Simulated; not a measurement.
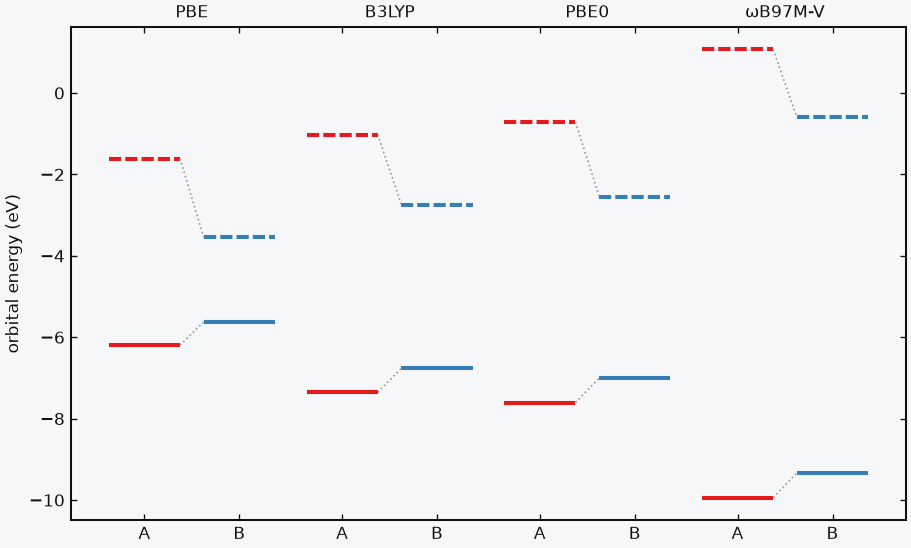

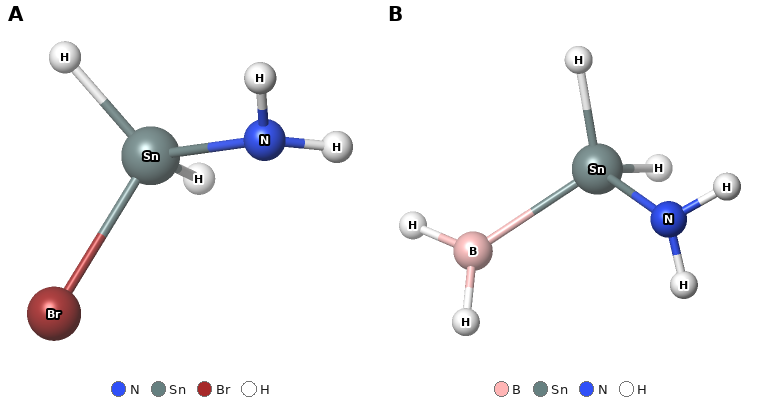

One change: A, SnNH₄Br (SMILES [NH2][SnH2][Br]), becomes B, BSnNH₆ (SMILES [BH2][SnH2][NH2]). Br on Sn is replaced by BH₂. HOMO (solid) and LUMO (dashed) computed in def2-TZVPP at PBE0-D4/def2-TZVP geometries, both minima by their frequencies, gas phase. Empty levels above zero depend strongly on the basis.

**What does the change do to HOMO and LUMO?**

PBE: the HOMO rises by 0.57 eV, the LUMO falls by 1.94 eV, and the separation goes from 4.58 to 2.07 eV. B3LYP: the HOMO rises by 0.59 eV, the LUMO falls by 1.73 eV, and the separation goes from 6.33 to 4.01 eV. PBE0: the HOMO rises by 0.60 eV, the LUMO falls by 1.83 eV, and the separation goes from 6.89 to 4.46 eV. ωB97M-V: the HOMO rises by 0.61 eV, the LUMO falls by 1.67 eV, and the separation goes from 11.01 to 8.73 eV.

**Do the functionals agree on the effect?**

They agree on the direction for both levels; the HOMO shift lies between 0.57 and 0.61 eV and the LUMO shift between −1.94 and −1.67 eV, while the separations themselves differ by up to 6.7 eV between functionals.

Note: core potentials past krypton; spin-orbit coupling is left out, and with Sn it can shift these values.
